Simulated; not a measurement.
# interstitial C in Sc: molecular dynamics

Aim: see whether the interstitial stays in its void or moves on. The start is relaxed first. Runs: 120 steps of 1.5 fs under a Langevin thermostat at 2400 K; 160 steps of 1 fs under a Langevin thermostat at 1680 K. The host cell (hcp) has 12 atoms; the extra atom is the last.

All numbers below are computed with an electronic-structure code (DFT PBE+D3(BJ), plane waves, PAW, scalar-relativistic, no spin polarisation).

**1. Starting point**

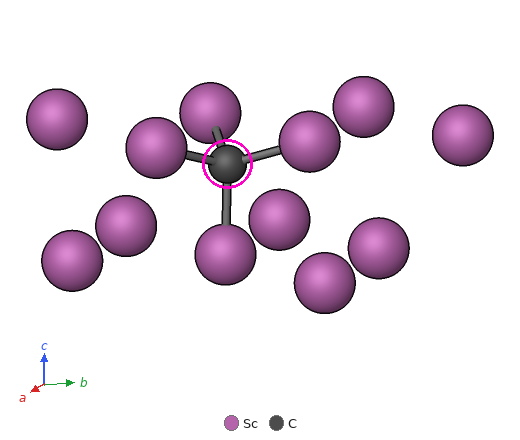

Start, viewed slightly off an axis; scandium pink, carbon dark grey. Each atom of the cell is drawn once, at one copy chosen for all pictures, so bonds across the cell's faces may be missing. Ringed: C13.

As a file:

```cif
data_structure
_symmetry_space_group_name_H-M 'P 1'
_symmetry_Int_Tables_number 1
_cell_length_a 6.6200
_cell_length_b 9.9300
_cell_length_c 5.2761
_cell_angle_alpha 90.000
_cell_angle_beta 90.000
_cell_angle_gamma 120.000
_cell_volume 300.37
loop_
_atom_site_label
_atom_site_type_symbol
_atom_site_fract_x
_atom_site_fract_y
_atom_site_fract_z
_atom_site_occupancy
Sc1 Sc 0.00000 0.00000 0.00000 1
Sc2 Sc 0.16667 0.22222 0.50000 1
Sc3 Sc 0.00000 0.33333 0.00000 1
Sc4 Sc 0.16667 0.55556 0.50000 1
Sc5 Sc 0.00000 0.66667 0.00000 1
Sc6 Sc 0.16667 0.88889 0.50000 1
Sc7 Sc 0.50000 0.00000 0.00000 1
Sc8 Sc 0.66667 0.22222 0.50000 1
Sc9 Sc 0.50000 0.33333 0.00000 1
Sc10 Sc 0.66667 0.55556 0.50000 1
Sc11 Sc 0.50000 0.66667 0.00000 1
Sc12 Sc 0.66667 0.88889 0.50000 1
C1 C 0.49698 0.00363 0.37405 1
```

**2. Preparing the start**

input.yaml

```yaml
accuracy: low
crystal:
  lattice:
    - [6.62, 0.0, 0.0]
    - [-4.965, 8.599632, 0.0]
    - [0.0, 0.0, 5.27614]
  atoms:
    - { symbol: Sc, position: [0.0, 0.0, 0.0] }
    - { symbol: Sc, position: [0.1666667, 0.2222222, 0.5] }
    - { symbol: Sc, position: [0.0, 0.3333333, 0.0] }
    - { symbol: Sc, position: [0.1666667, 0.5555556, 0.5] }
    - { symbol: Sc, position: [0.0, 0.6666667, 0.0] }
    - { symbol: Sc, position: [0.1666667, 0.8888889, 0.5] }
    - { symbol: Sc, position: [0.5, 0.0, 0.0] }
    - { symbol: Sc, position: [0.6666667, 0.2222222, 0.5] }
    - { symbol: Sc, position: [0.5, 0.3333333, 0.0] }
    - { symbol: Sc, position: [0.6666667, 0.5555556, 0.5] }
    - { symbol: Sc, position: [0.5, 0.6666667, 0.0] }
    - { symbol: Sc, position: [0.6666667, 0.8888889, 0.5] }
    - { symbol: C, position: [0.4969816, 0.0036312, 0.3740496] }
basis:
  ecutwfc: 420.0
kpoints:
  mp_grid: { grid: [2, 1, 2] }
hamiltonian:
  xc: pbe
  dispersion: d3bj
scf:
  occupations: { method: fermi_dirac, width: 0.15 }
  lower_state_search: "off"
relax:
  f_tol: 0.08
  max_steps: 25
  adjacent_minimum: "off"
```

Run with:

```sh
> dft run input.yaml --threads 1 --pin off --max-ram 3072MiB --backend cpu --events-out ev --progress --plain --runs-dir out
```

Output:

```text
Warning: RAYON_NUM_THREADS=1 ignored (pool sized by the plan → 1); use --threads N
band count auto-derived: 87 (N_el = 136.0; filled up to band 68; 82 by the electrons, moments and atoms)
Engine: dft, aarch64-unknown-linux-gnu
Pseudopotentials: kind: paw
Pseudopotential: Sc, paw, valence charge 11, recommended cutoff 420 eV (normal), Sc.paw
Pseudopotential: C, paw, valence charge 4, recommended cutoff 420 eV (normal), C.paw
Functional definition: PBE
  parameter kappa = 0.804
  parameter beta = 0.06672455060314922
  exchange = pbe_x(kappa = kappa, mu = beta*pi^2/3)
  correlation = pbe_c(beta = beta)
Crystal: 13 atoms, lattice volume = 300.368 Å³
Basis set: ecut = 420 eV, 5855 PW (Γ), exchange–correlation on 90×144×72 points (8 copies of the dense FFT grid, shifted against one another)
Bands: 87, of which v1, the nominal top of the filled ones, is band 68 counted from 1 (67 counted from 0)
Symmetry: 1 space group operations
Space group: P1 (ITA 1), of the structure as read, at distance tolerance 6.7e-5 Å
k-points: 4
Non-local potential: Sc, projectors of the file, l = 0: 3, l = 1: 2, l = 2: 3, l = 3: 1
Non-local potential: C, projectors of the file, l = 0: 2, l = 1: 2, l = 2: 1
PAW form: soft (Blöchl's): semilocal exchange-correlation on the pseudo side does not see the compensation charge
PAW one-centre angular grid: Sc, 590 points (default); XC on 64 Gauss nodes
PAW one-centre angular grid: C, 110 points (default); XC on 64 Gauss nodes
Initial density: superposition of atomic densities (neutral atoms: chi_scale 0, normalization atom), corrected by the library's trained network
Initial wavefunctions: pseudopotential atomic-orbital guess
Functional: x = pbe(κ = 0.804, μ = 0.2195149727645171), c = pbe(β = 0.06672455060314922)
SCF iter   1: F=—  HF=-25885.371499 eV  |F-HF|=—  |Δ(HF+E_count)|=         —  Δρ=4.78e-3  dr2=2.41e-1  ethr=1.77e-3  ⟨swp⟩=7.5  Hψ=1490  notcnv=0
preconditioner: auto → Kerker (q_TF=auto, 2.391 Å⁻¹)  [metal: Δε(μ)=0.050 eV  Ē_g=2.895 eV  σ=0.150 eV  W_gap=0.08  n_scr=66 (ndim 8)  ℏωp=13.6 eV  f_vac=0.000  D(μ)=19.61/eV (n_scr^D=204)]
SCF iter   2: F=—  HF=-25885.351915 eV  |F-HF|=—  |Δ(HF+E_count)|=   1.96e-2  Δρ=2.43e-3  dr2=5.17e-2  ethr=1.77e-4  ⟨swp⟩=1.0  Hψ=404  notcnv=0
SCF iter   3: F=—  HF=-25885.346487 eV  |F-HF|=—  |Δ(HF+E_count)|=   5.43e-3  Δρ=6.78e-4  dr2=2.54e-3  ethr=3.80e-5  ⟨swp⟩=2.0  Hψ=386  notcnv=0
SCF iter   4: F=—  HF=-25885.346213 eV  |F-HF|=—  |Δ(HF+E_count)|=   2.74e-4  Δρ=2.57e-4  dr2=2.92e-4  ethr=1.87e-6  ⟨swp⟩=2.2  Hψ=461  notcnv=0
iter 5 did not close the SCF: its close was put off for the readings that it lacked (scf_convergence_deferred on its scf_iter line)
SCF iter   5: F=-25885.346165 eV  HF=-25885.346169 eV  |F-HF|=4.30e-6  |Δ(HF+E_count)|=   4.44e-5  Δρ=6.03e-5  dr2=1.51e-5  ethr=2.15e-7  ⟨swp⟩=2.2  Hψ=470  notcnv=0
SCF iter   6: F=-25885.346168 eV  HF=-25885.346168 eV  |F-HF|=5.37e-7  |Δ(HF+E_count)|=   7.43e-7  Δρ=1.52e-5  dr2=1.09e-6  ethr=1.11e-8  ⟨swp⟩=1.8  Hψ=893  notcnv=0
SCF 1 converged in 6 iterations: F = -25885.346168 eV  dr2 = 1.09e-6
relax step   1: F+E_penalty+E_count = -25885.34616777 eV  Δ(F+E_penalty+E_count) = +0.000e0 eV  max|allowed force component| = 1.989e0 eV/Å  Δτ_max = 0.0000 Å  (6 SCF iters, dr2 threshold 1.00e-4 eV, accepted)
Initial density: handed on by an earlier stage of this run
Initial wavefunctions: those handed on with the density
SCF iter   1: F=—  HF=-25886.082380 eV  |F-HF|=—  |Δ(HF+E_count)|=         —  Δρ=1.60e-2  dr2=4.82e0  ethr=3.10e-3  ⟨swp⟩=4.2  Hψ=781  notcnv=0
preconditioner: auto → Kerker (q_TF=auto, 2.391 Å⁻¹)  [metal: Δε(μ)=0.036 eV  Ē_g=2.777 eV  σ=0.150 eV  W_gap=0.06  n_scr=66 (ndim 8)  ℏωp=13.6 eV  f_vac=0.000  D(μ)=19.38/eV (n_scr^D=204)]
SCF iter   2: F=—  HF=-25885.804985 eV  |F-HF|=—  |Δ(HF+E_count)|=   2.77e-1  Δρ=7.41e-3  dr2=1.18e0  ethr=3.10e-3  ⟨swp⟩=1.5  Hψ=409  notcnv=0
SCF iter   3: F=—  HF=-25885.702432 eV  |F-HF|=—  |Δ(HF+E_count)|=   1.03e-1  Δρ=1.41e-3  dr2=1.97e-2  ethr=8.69e-4  ⟨swp⟩=1.8  Hψ=399  notcnv=0
SCF iter   4: F=—  HF=-25885.700064 eV  |F-HF|=—  |Δ(HF+E_count)|=   2.37e-3  Δρ=5.14e-4  dr2=1.62e-3  ethr=1.45e-5  ⟨swp⟩=2.0  Hψ=499  notcnv=0
SCF iter   5: F=—  HF=-25885.699829 eV  |F-HF|=—  |Δ(HF+E_count)|=   2.35e-4  Δρ=1.66e-4  dr2=1.66e-4  ethr=1.19e-6  ⟨swp⟩=2.2  Hψ=445  notcnv=0
SCF iter   6: F=-25885.699801 eV  HF=-25885.699807 eV  |F-HF|=6.48e-6  |Δ(HF+E_count)|=   2.14e-5  Δρ=4.85e-5  dr2=1.28e-5  ethr=7.35e-8  ⟨swp⟩=2.0  Hψ=1058  notcnv=0
SCF 2 converged in 6 iterations: F = -25885.699801 eV  dr2 = 1.28e-5
relax step   2: F+E_penalty+E_count = -25885.69980097 eV  Δ(F+E_penalty+E_count) = -3.536e-1 eV  max|allowed force component| = 8.503e-1 eV/Å  Δτ_max = 0.1174 Å  (6 SCF iters, dr2 threshold 1.00e-4 eV, accepted)
iter 1 solved again at ethr=2.56e-4 eV; its pass at ethr=3.10e-3 eV (dr2=3.47e-1 eV) is discarded
SCF iter   1: F=—  HF=-25885.806988 eV  |F-HF|=—  |Δ(HF+E_count)|=         —  Δρ=6.26e-3  dr2=3.58e-1  ethr=2.56e-4  ⟨swp⟩=1.0  Hψ=1043  notcnv=0
preconditioner: auto → Kerker (q_TF=auto, 2.391 Å⁻¹)  [metal: Δε(μ)=0.033 eV  Ē_g=2.848 eV  σ=0.150 eV  W_gap=0.05  n_scr=66 (ndim 8)  ℏωp=13.6 eV  f_vac=0.000  D(μ)=18.99/eV (n_scr^D=196)]
SCF iter   2: F=—  HF=-25885.771314 eV  |F-HF|=—  |Δ(HF+E_count)|=   3.57e-2  Δρ=2.36e-3  dr2=5.16e-2  ethr=2.56e-4  ⟨swp⟩=2.0  Hψ=393  notcnv=0
SCF iter   3: F=—  HF=-25885.764739 eV  |F-HF|=—  |Δ(HF+E_count)|=   6.58e-3  Δρ=6.16e-4  dr2=2.64e-3  ethr=3.79e-5  ⟨swp⟩=2.0  Hψ=420  notcnv=0
SCF iter   4: F=—  HF=-25885.764130 eV  |F-HF|=—  |Δ(HF+E_count)|=   6.09e-4  Δρ=1.60e-4  dr2=1.56e-4  ethr=1.94e-6  ⟨swp⟩=2.0  Hψ=428  notcnv=0
iter 5 did not close the SCF: its close was put off for the readings that it lacked (scf_convergence_deferred on its scf_iter line)
SCF iter   5: F=-25885.764094 eV  HF=-25885.764099 eV  |F-HF|=4.46e-6  |Δ(HF+E_count)|=   3.16e-5  Δρ=4.39e-5  dr2=1.02e-5  ethr=1.14e-7  ⟨swp⟩=2.2  Hψ=494  notcnv=0
SCF iter   6: F=-25885.764097 eV  HF=-25885.764097 eV  |F-HF|=3.64e-7  |Δ(HF+E_count)|=   1.38e-6  Δρ=1.16e-5  dr2=7.81e-7  ethr=7.49e-9  ⟨swp⟩=1.0  Hψ=801  notcnv=0
SCF 3 converged in 6 iterations: F = -25885.764097 eV  dr2 = 7.81e-7
relax step   3: F+E_penalty+E_count = -25885.76409705 eV  Δ(F+E_penalty+E_count) = -6.430e-2 eV  max|allowed force component| = 1.572e-1 eV/Å  Δτ_max = 0.0876 Å  (6 SCF iters, dr2 threshold 4.52e-5 eV, accepted)
SCF iter   1: F=—  HF=-25885.775358 eV  |F-HF|=—  |Δ(HF+E_count)|=         —  Δρ=3.42e-3  dr2=8.55e-2  ethr=2.50e-3  ⟨swp⟩=3.5  Hψ=666  notcnv=0
preconditioner: auto → Kerker (q_TF=auto, 2.391 Å⁻¹)  [metal: Δε(μ)=0.011 eV  Ē_g=2.849 eV  σ=0.150 eV  W_gap=0.02  n_scr=66 (ndim 8)  ℏωp=13.6 eV  f_vac=0.000  D(μ)=19.09/eV (n_scr^D=196)]
SCF iter   2: F=—  HF=-25885.768056 eV  |F-HF|=—  |Δ(HF+E_count)|=   7.30e-3  Δρ=1.81e-3  dr2=2.31e-2  ethr=6.28e-5  ⟨swp⟩=1.2  Hψ=405  notcnv=0
SCF iter   3: F=—  HF=-25885.765294 eV  |F-HF|=—  |Δ(HF+E_count)|=   2.76e-3  Δρ=4.23e-4  dr2=1.06e-3  ethr=1.70e-5  ⟨swp⟩=2.0  Hψ=432  notcnv=0
SCF iter   4: F=—  HF=-25885.765206 eV  |F-HF|=—  |Δ(HF+E_count)|=   8.79e-5  Δρ=1.65e-4  dr2=1.25e-4  ethr=7.76e-7  ⟨swp⟩=2.0  Hψ=470  notcnv=0
SCF iter   5: F=—  HF=-25885.765199 eV  |F-HF|=—  |Δ(HF+E_count)|=   7.01e-6  Δρ=3.99e-5  dr2=7.41e-6  ethr=9.22e-8  ⟨swp⟩=2.0  Hψ=454  notcnv=0
SCF iter   6: F=—  HF=-25885.765196 eV  |F-HF|=—  |Δ(HF+E_count)|=   3.00e-6  Δρ=1.28e-5  dr2=7.53e-7  ethr=5.45e-9  ⟨swp⟩=2.2  Hψ=495  notcnv=0
SCF iter   7: F=-25885.765196 eV  HF=-25885.765196 eV  |F-HF|=2.73e-8  |Δ(HF+E_count)|=   7.35e-8  Δρ=3.31e-6  dr2=5.67e-8  ethr=7.35e-11  ⟨swp⟩=4.0  Hψ=1029  notcnv=0
SCF 4 converged in 7 iterations: F = -25885.765196 eV  dr2 = 5.67e-8
relax step   4: F+E_penalty+E_count = -25885.76519605 eV  Δ(F+E_penalty+E_count) = -1.099e-3 eV  max|allowed force component| = 1.319e-1 eV/Å  Δτ_max = 0.0708 Å  (7 SCF iters, accepted)
SCF iter   1: F=—  HF=-25885.768449 eV  |F-HF|=—  |Δ(HF+E_count)|=         —  Δρ=2.18e-3  dr2=2.57e-2  ethr=4.47e-4  ⟨swp⟩=3.0  Hψ=644  notcnv=0
preconditioner: auto → Kerker (q_TF=auto, 2.391 Å⁻¹)  [metal: Δε(μ)=0.023 eV  Ē_g=2.851 eV  σ=0.150 eV  W_gap=0.04  n_scr=66 (ndim 8)  ℏωp=13.6 eV  f_vac=0.000  D(μ)=18.85/eV (n_scr^D=196)]
SCF iter   2: F=—  HF=-25885.766360 eV  |F-HF|=—  |Δ(HF+E_count)|=   2.09e-3  Δρ=1.16e-3  dr2=6.74e-3  ethr=1.89e-5  ⟨swp⟩=1.2  Hψ=405  notcnv=0
SCF iter   3: F=—  HF=-25885.765608 eV  |F-HF|=—  |Δ(HF+E_count)|=   7.52e-4  Δρ=2.57e-4  dr2=3.29e-4  ethr=4.95e-6  ⟨swp⟩=2.0  Hψ=426  notcnv=0
SCF iter   4: F=—  HF=-25885.765580 eV  |F-HF|=—  |Δ(HF+E_count)|=   2.81e-5  Δρ=8.21e-5  dr2=2.99e-5  ethr=2.42e-7  ⟨swp⟩=2.2  Hψ=461  notcnv=0
SCF iter   5: F=—  HF=-25885.765511 eV  |F-HF|=—  |Δ(HF+E_count)|=   6.83e-5  Δρ=2.18e-5  dr2=2.11e-6  ethr=2.20e-8  ⟨swp⟩=2.0  Hψ=403  notcnv=0
SCF iter   6: F=—  HF=-25885.765511 eV  |F-HF|=—  |Δ(HF+E_count)|=   9.05e-8  Δρ=6.66e-6  dr2=2.10e-7  ethr=1.55e-9  ⟨swp⟩=2.0  Hψ=437  notcnv=0
SCF iter   7: F=-25885.765511 eV  HF=-25885.765511 eV  |F-HF|=1.22e-8  |Δ(HF+E_count)|=   1.37e-8  Δρ=2.05e-6  dr2=2.11e-8  ethr=7.35e-11  ⟨swp⟩=4.0  Hψ=993  notcnv=0
SCF 5 converged in 7 iterations: F = -25885.765511 eV  dr2 = 2.11e-8
relax step   5: F+E_penalty+E_count = -25885.76551123 eV  Δ(F+E_penalty+E_count) = -3.152e-4 eV  max|allowed force component| = 6.960e-2 eV/Å  Δτ_max = 0.0441 Å  (7 SCF iters, accepted)
SCF converged after 7 iterations
Free energy (F): -25885.765511 eV
Harris-Foulkes:  -25885.765511 eV  (|F-HF|=1.22e-8)
Internal energy: -25884.366383 eV  (E = F + TS)
E sigma→0 (E₀):  -25885.065947 eV
Entropy (-TS):   -1.399128 eV (-107.625 meV/atom)
Fermi energy:    9.370416 eV
--- Per-component energies (eV) ---
  E_band       = -1998.340041
  E_kinetic    = 3216.563766
  E_local      = -10248.825464  (includes V_loc(G=0)·N_el)
  E_nonlocal   = 1025.830738
  E_hartree    = 3506.791288
  E_xc         = -1298.253666
  E_vxc        = -1606.939050  (∫ρ·V_xc dr)
  E_paw        = -11564.613843  (= ΣΔE_a)
  E_vpaw       = -1398.552872  (= ΣTr[D̂ρ^β])
  E_aug_tail   = 0.000125  (compensation charges beyond the density's cutoff)
  E_ewald      = -10517.015644
  E_disp       = -4.843681  (pairwise vdW)
  E_smearing   = -1.399128  (= −TS)
  E_closure    = -0.000000  (closes the sum)
  Σ components = -25885.765511   (vs F -25885.765511, Δ=0.00e0)
--- Forces (eV/Å), atoms counted from 1 ---
  atom   1  Sc     0.00035825    -0.02284162     0.00448877
  atom   2  Sc    -0.03826915     0.04416906    -0.02684652
  atom   3  Sc     0.04336898    -0.04292200    -0.01378482
  atom   4  Sc    -0.03632485     0.04460668    -0.00375665
  atom   5  Sc     0.06959950    -0.06050532    -0.00494953
  atom   6  Sc    -0.01570923     0.05951597    -0.01060082
  atom   7  Sc     0.00950645    -0.03523367     0.00518071
  atom   8  Sc    -0.06100401     0.05758648     0.01330932
  atom   9  Sc     0.03334355    -0.02302216     0.00872274
  atom  10  Sc    -0.06005967     0.02403457     0.01358223
  atom  11  Sc     0.04173293    -0.02356770     0.01659090
  atom  12  Sc    -0.03733895     0.03200159    -0.00121183
  atom  13  C      0.05079316    -0.05381338    -0.00072238
  max |Σ_I F_I| component: 8.51e-6 eV/Å
--- Relaxed structure (5 steps of the walk, 5 accepted, 0 SCFs on fresh bases) ---
  F+E_penalty+E_count = -25885.76551123 eV   max|allowed force component| = 6.960e-2 eV/Å
  atoms:
    - { symbol: Sc, position: [-0.007747959563766248, -0.004102968912445855, -0.007553354327105476] }
    - { symbol: Sc, position: [0.17272079165404547, 0.22215083446370762, 0.5231639436020862] }
    - { symbol: Sc, position: [0.007784552163337122, 0.3420563684679049, 0.011809628094288373] }
    - { symbol: Sc, position: [0.16902751838442268, 0.5509992315525417, 0.5066451397236039] }
    - { symbol: Sc, position: [-0.019278644114210153, 0.6611547155988683, -0.008649469104161938] }
    - { symbol: Sc, position: [0.15532542723982423, 0.88126055006046, 0.4929505095133006] }
    - { symbol: Sc, position: [0.4961227049761799, 0.001268048188779166, -0.025506798760441554] }
    - { symbol: Sc, position: [0.684680642344951, 0.23707568081792016, 0.5128294712269047] }
    - { symbol: Sc, position: [0.495946423162708, 0.3401187161160461, 0.0034838799564178083] }
    - { symbol: Sc, position: [0.6629959068598005, 0.5516275139561323, 0.49413082351668014] }
    - { symbol: Sc, position: [0.4954062003359636, 0.6645386794302768, -0.0081009526064713] }
    - { symbol: Sc, position: [0.6766415800048361, 0.8825703334949198, 0.4975530715243877] }
    - { symbol: C, position: [0.5073566565519075, 0.006246896764888344, 0.38129370764051135] }
```

Wall time 27 s (1 thread of Arm Neoverse V1, shared host); peak memory 0.53 GiB.

Relaxation path:

```tsv
step	energy from step 1 (eV/cell)	largest force component (eV/Å)
1	0.0000	1.9893
2	-0.3536	0.8503
3	-0.4179	0.1572
4	-0.4190	0.1319
5	-0.4193	0.0696
```

Step 1 is the start.

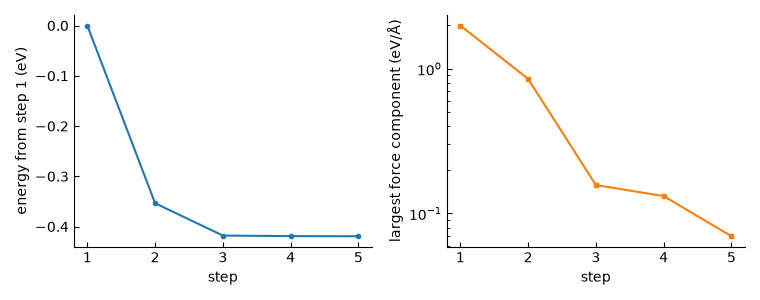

How energy and force went from step to step.

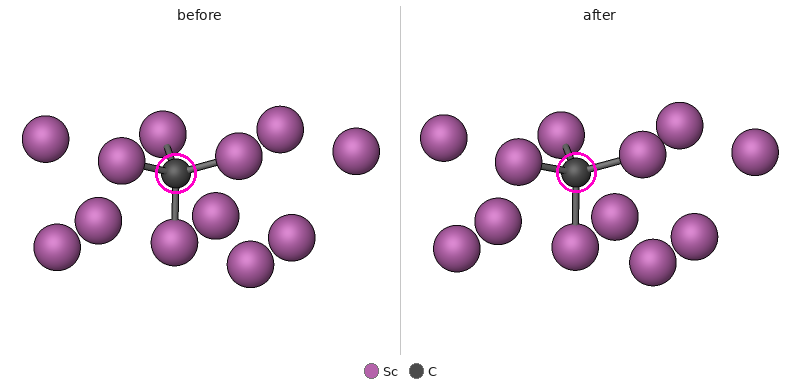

Before and after, at one scale. Each atom of the cell is drawn once, at one copy chosen for all pictures, so bonds across the cell's faces may be missing.

Largest move: Sc8, 0.15 Å.

**3. Run 1**

120 steps of 1.5 fs under a Langevin thermostat at 2400 K, from the relaxed start.

input.yaml

```yaml
accuracy: low
crystal:
  lattice:
    - [6.62, 0.0, 0.0]
    - [-4.965, 8.599632, 0.0]
    - [0.0, 0.0, 5.27614]
  atoms:
    - { symbol: Sc, position: [-0.00774796, -0.00410297, -0.00755335] }
    - { symbol: Sc, position: [0.17272079, 0.22215083, 0.52316394] }
    - { symbol: Sc, position: [0.00778455, 0.34205637, 0.01180963] }
    - { symbol: Sc, position: [0.16902752, 0.55099923, 0.50664514] }
    - { symbol: Sc, position: [-0.01927864, 0.66115472, -0.00864947] }
    - { symbol: Sc, position: [0.15532543, 0.88126055, 0.49295051] }
    - { symbol: Sc, position: [0.4961227, 0.00126805, -0.0255068] }
    - { symbol: Sc, position: [0.68468064, 0.23707568, 0.51282947] }
    - { symbol: Sc, position: [0.49594642, 0.34011872, 0.00348388] }
    - { symbol: Sc, position: [0.66299591, 0.55162751, 0.49413082] }
    - { symbol: Sc, position: [0.4954062, 0.66453868, -0.00810095] }
    - { symbol: Sc, position: [0.67664158, 0.88257033, 0.49755307] }
    - { symbol: C, position: [0.50735666, 0.0062469, 0.38129371] }
basis:
  ecutwfc: 420.0
kpoints:
  mp_grid: { grid: [2, 1, 2] }
hamiltonian:
  xc: pbe
  dispersion: d3bj
scf:
  occupations: { method: fermi_dirac, width: 0.15 }
  lower_state_search: "off"
  max_iter: 58
md:
  timestep: 1.5
  n_steps: 120
  ensemble: nvt_langevin
  temperature: 2400.0
  initial_velocities: maxwell_boltzmann
  seed: 143905
  friction: 1.0
```

Run with:

```sh
> dft run input.yaml --threads 1 --pin off --max-ram 3072MiB --backend cpu --events-out ev --progress --plain --runs-dir out
```

Output (excerpt; [...] marks lines left out):

```text
Warning: md: disabling space-group detection — thermal motion breaks the input geometry's symmetry, so no spatial operation reduces the k-mesh or symmetrises the density; time reversal is kept, so that k and −k are solved as one point where they differ and the mesh holds both, and exact [...]
Warning: RAYON_NUM_THREADS=1 ignored (pool sized by the plan → 1); use --threads N
band count auto-derived: 86 (N_el = 136.0; filled up to band 68; 82 by the electrons, moments and atoms)
[...]
[... 2 set-up lines as earlier in the session ...]
[...]
md step     9: t =    13.50 fs  T =  3568.3 K  F+E_penalty+E_count = -25885.62055131 eV  E_kin = 5.996100 eV  (7 SCF iters, 3 dispersion substeps)
[...]
md step    18: t =    27.00 fs  T =  1727.0 K  F+E_penalty+E_count = -25885.50393292 eV  E_kin = 2.901951 eV  (7 SCF iters, 3 dispersion substeps)
[...]
md step    27: t =    40.50 fs  T =  1817.3 K  F+E_penalty+E_count = -25885.03145860 eV  E_kin = 3.053744 eV  (7 SCF iters, 3 dispersion substeps)
[...]
md step    36: t =    54.00 fs  T =  2243.4 K  F+E_penalty+E_count = -25885.06211077 eV  E_kin = 3.769706 eV  (7 SCF iters, 3 dispersion substeps)
md step    37: t =    55.50 fs  T =  2151.7 K  F+E_penalty+E_count = -25885.06051998 eV  E_kin = 3.615672 eV  (7 SCF iters, 3 dispersion substeps)
```

**4. More of the same log: dynamics from the start**

Output, continued (excerpt; [...] marks lines left out):

```text
md step    38: t =    57.00 fs  T =  3789.1 K  F+E_penalty+E_count = -25885.10141821 eV  E_kin = 6.367169 eV  (8 SCF iters, 3 dispersion substeps)
[...]
md step    58: t =    87.00 fs  T =  2049.3 K  F+E_penalty+E_count = -25884.95757204 eV  E_kin = 3.443541 eV  (7 SCF iters, 3 dispersion substeps)
[...]
  atom   3  Sc     0.53124169    -0.22731179    -0.21330662
  atom   4  Sc     0.29907782     0.04777968     0.11064387
  atom   5  Sc     1.20092059     0.17689901    -0.01913186
  atom   6  Sc    -1.36029615     0.07351556    -0.40248538
  atom   7  Sc     0.14010564     0.24765017     0.02248497
  atom   8  Sc    -0.06376709    -1.01810887    -0.54351925
[...]
--- MD trajectory: 120 steps, t = 0.0 → 180.0 fs ---
  final state: T = 1392.9 K   F+E_penalty+E_count = -25884.81115064 eV   E_kin = 2.340626 eV
```

Wall time 11 min (1 thread of Arm Neoverse V1, shared host); peak memory 0.62 GiB.

(Continued in part 2 of 3.)
